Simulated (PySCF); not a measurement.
## NMR shielding calculation of C$_{3}$H$_{9}$OP

The run: NMR shielding calculation of C$_{3}$H$_{9}$OP, SMILES CP(C)(C)=O. Method and program: GIAO WP04/pcSseg-2 NMR shielding, non-relativistic, IEF-PCM chloroform (PySCF 2.14.0).

The geometry comes from this level: PBE0-D3(BJ)/def2-TZVP. Figures and captions count atoms from 1; the log counts them from 0 in places.

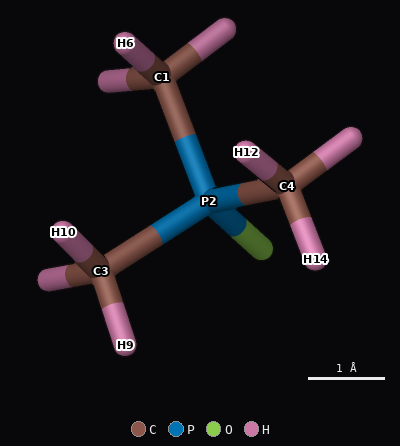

The structure (stick view, seen at a tilt; atoms are numbered from 1 in the order of the input). Bond lengths as drawn: C–H 1.09 Å, C–P 1.81 Å and O–P 1.48 Å.

## Key numbers

```tsv
quantity	value
outcome	converged
total energy	−544.741694 hartree
HOMO	−8.82 eV
LUMO	−0.75 eV
dipole moment	5.55 D
isotropic shielding, C	155.9 to 155.9 ppm
isotropic shielding, P	262.2 ppm
isotropic shielding, O	246.9 ppm
isotropic shielding, H	30.5 to 30.8 ppm
hardware	2 CPU threads, shared host
wall time	25 s (CPU time 58 s)
peak memory	2.1 GiB
```

## The input
```
{"job": {"kind": "nmr", "xc": "WP04", "basis": "pcSseg-2", "pop": false, "solvent": "chloroform"}, "charge": 0, "multiplicity": 1}
C      1.492956     0.672092    -0.250586
P      0.143393    -0.233768     0.540036
C     -0.354384    -1.472760    -0.678126
C     -1.229608     0.939907     0.591781
O      0.497190    -0.799807     1.860459
H      1.197390     1.090064    -1.214752
H      1.809576     1.478532     0.413071
H      2.336293    -0.005965    -0.393093
H     -1.237925    -1.996975    -0.310137
H     -0.576981    -1.024501    -1.648350
H      0.453894    -2.197371    -0.790319
H     -1.478614     1.323033    -0.399684
H     -0.958062     1.771517     1.244454
H     -2.102566     0.441848     1.017198
```

The first line tells a small driver script what to run in PySCF; the rest is the geometry in Å.

Launched with:
```bash
OMP_NUM_THREADS=2 python <driver script> task.json out
```

## The program's output
```
coarse grid: 11552 points
cycle   1  E = -544.4034182704  dE =  5.344e-01  |g| = 1.322e+00  |ddm| = 2.448e+00
cycle   2  E = -543.3643179860  dE =  1.039e+00  |g| = 2.499e+00  |ddm| = 4.802e+00
cycle   3  E = -544.6870499224  dE = -1.323e+00  |g| = 4.596e-01  |ddm| = 4.498e+00
cycle   4  E = -544.7307023625  dE = -4.365e-02  |g| = 1.297e-01  |ddm| = 3.288e-01
cycle   5  E = -544.7346777726  dE = -3.975e-03  |g| = 9.389e-03  |ddm| = 7.673e-02
cycle   6  E = -544.7346833595  dE = -5.587e-06  |g| = 2.674e-03  |ddm| = 5.239e-03
final grid: 105112 points
cycle   7  E = -544.7416651238  dE = -1.458e-04  |g| = 1.160e-02  |ddm| = 4.891e-02
cycle   8  E = -544.7416186031  dE =  4.652e-05  |g| = 1.915e-02  |ddm| = 1.704e-02
cycle   9  E = -544.7416923623  dE = -7.376e-05  |g| = 3.436e-03  |ddm| = 1.214e-02
cycle  10  E = -544.7416944836  dE = -2.121e-06  |g| = 2.670e-04  |ddm| = 2.181e-03
cycle  11  E = -544.7416944975  dE = -1.391e-08  |g| = 5.947e-05  |ddm| = 1.819e-04
cycle  12  E = -544.7416944983  dE = -7.407e-10  |g| = 1.363e-05  |ddm| = 4.647e-05
```

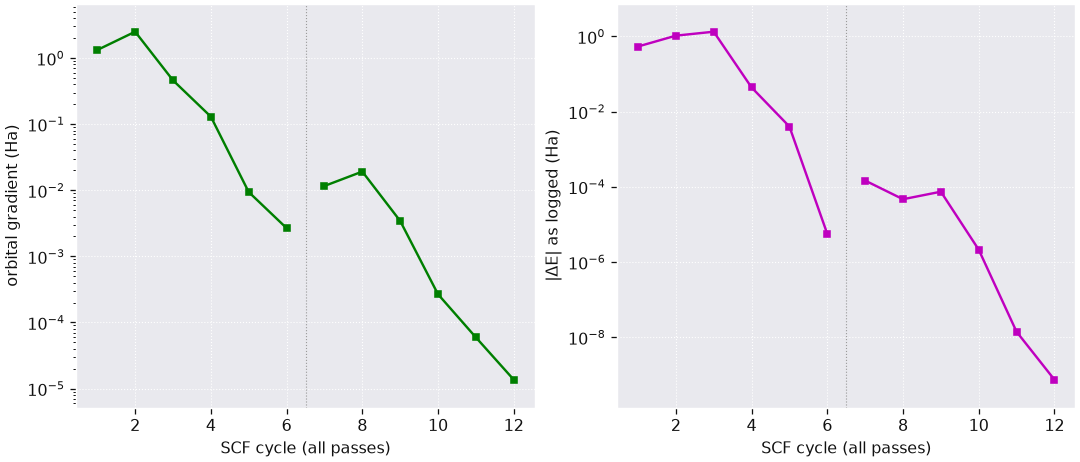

Convergence of the self-consistent field: orbital gradient and size of the energy change against the SCF cycle. The dotted line marks the change from a coarse to the final integration grid. The first 6 cycles use a coarse grid, the final grid takes over at cycle 7, and the field converges after 12 cycles in all.

```
converged SCF energy = -544.7416944983

GIAO shielding tensors (ppm)
atom      isotropic    diamagn.    paramagn.     s11        s22        s33       span
  0 C      155.876     248.720     -92.844    140.093    150.870    176.665     36.573
  1 P      262.213     966.120    -703.907    191.408    191.554    403.679    212.271
  2 C      155.878     248.689     -92.811    140.125    150.849    176.661     36.537
  3 C      155.930     248.677     -92.747    140.333    150.776    176.681     36.348
  4 O      246.897     398.293    -151.395    188.198    275.990    276.504     88.306
  5 H       30.768      32.630      -1.862     27.475     28.786     36.044      8.569
  6 H       30.477      30.904      -0.427     27.332     28.707     35.392      8.060
  7 H       30.460      30.918      -0.458     27.293     28.734     35.354      8.060
  8 H       30.461      30.921      -0.460     27.275     28.747     35.360      8.084
  9 H       30.767      32.622      -1.854     27.471     28.800     36.030      8.559
 10 H       30.478      30.875      -0.397     27.342     28.693     35.398      8.056
 11 H       30.765      32.619      -1.854     27.470     28.789     36.035      8.565
 12 H       30.460      30.918      -0.458     27.279     28.742     35.358      8.079
 13 H       30.477      30.880      -0.403     27.333     28.691     35.407      8.074
```

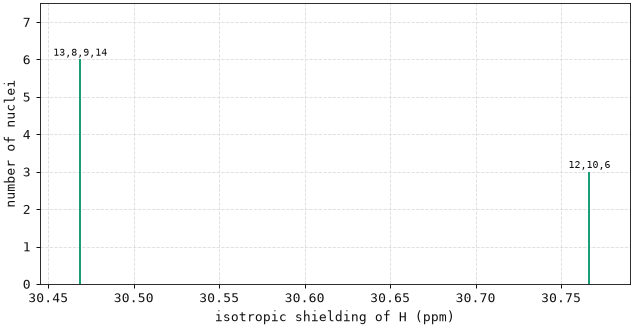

Isotropic shieldings of the hydrogen nuclei in this fixed geometry, labelled by atom number; shielding grows to the right, so chemical shift grows to the left. The least shielded is H13 (30.5 ppm), the most shielded H6 (30.8 ppm).

Hardware: 2 threads of Intel Xeon Platinum 8488C. The machine was shared with other jobs.
